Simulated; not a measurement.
# Relaxation around I on the N site in BN

I on the N site in BN, a crystal with space group F4̄3m: neutral, in a supercell of 128 atoms whose total spin moment was set to 2 μB. The atoms were relaxed with PBE.

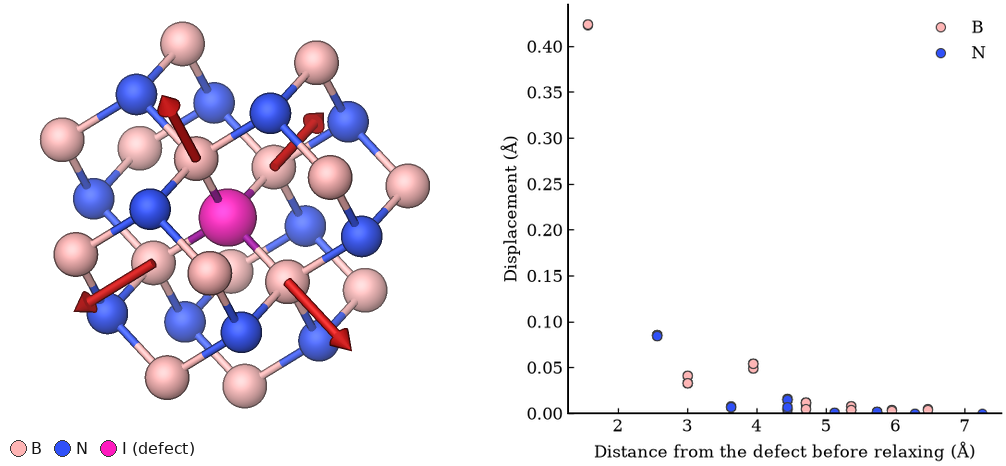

Left: the surroundings of the defect before relaxing, with arrows 4 times as long as the displacements. Right: how far each other atom moves.

The nearest neighbours of the I atom are four B. Their distance from it grows from 1.57 to 1.99 Å on average. The largest displacement of another atom is 0.42 Å; beyond 5.1 Å, half the shortest distance between a defect and its periodic image, no atom moves by more than 0.01 Å.

Cost of the run (relaxation of atoms, PBE, spin-polarised, B64IN63, 128 atoms, k-mesh 1×1×1, cutoff 420 eV): 3.9 min of wall time on 4 threads of Arm Neoverse V1, shared host.
